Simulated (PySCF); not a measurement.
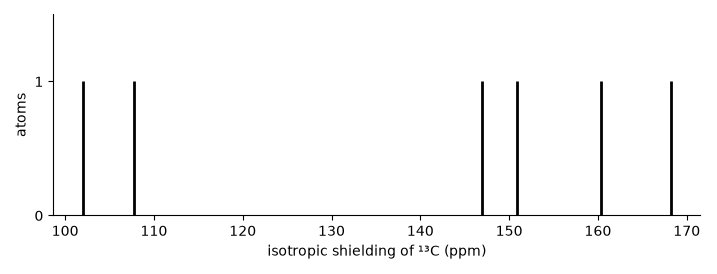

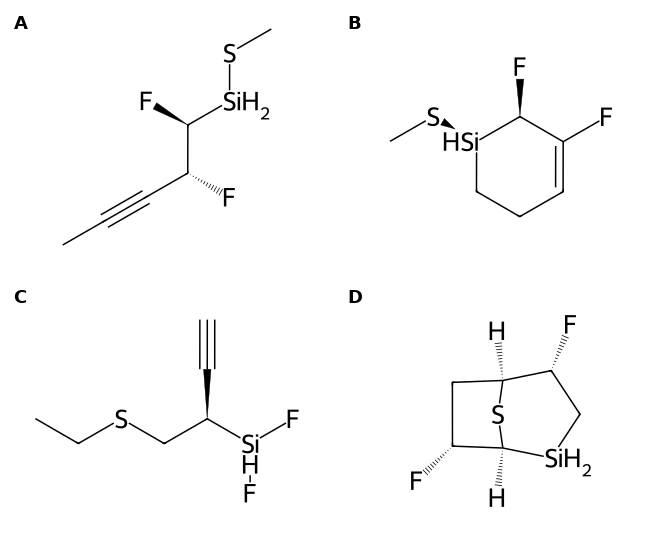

The sticks are computed shieldings of one of the molecules, for one fixed geometry (GFN2-xTB) with near-equal lines merged to their mean. Low shielding means a high chemical shift. Method: GIAO PBE0/pcSseg-1 NMR shielding, non-relativistic, gas phase (PySCF 2.14.0).

Which molecule gives this pattern?

Answer. C, `C#C[C@H](CSCC)[SiH](F)F`. Its 6 C atoms give lines at 102.0, 107.7, 147.0, 150.9, 160.3, 168.2 ppm.

The geometry is semi-empirical. Around Si such bond lengths and angles can be off by a tenth of an ångström or more and by several degrees, and values that hang on the shape move with them.

Timing: 4 timed runs behind this (PBE0/pcSseg-1 NMR shielding; inputs of 20 atoms) took 98 s to 2 min of wall time each, on one thread of Arm Neoverse N1. The hosts were shared, so the times are rough.
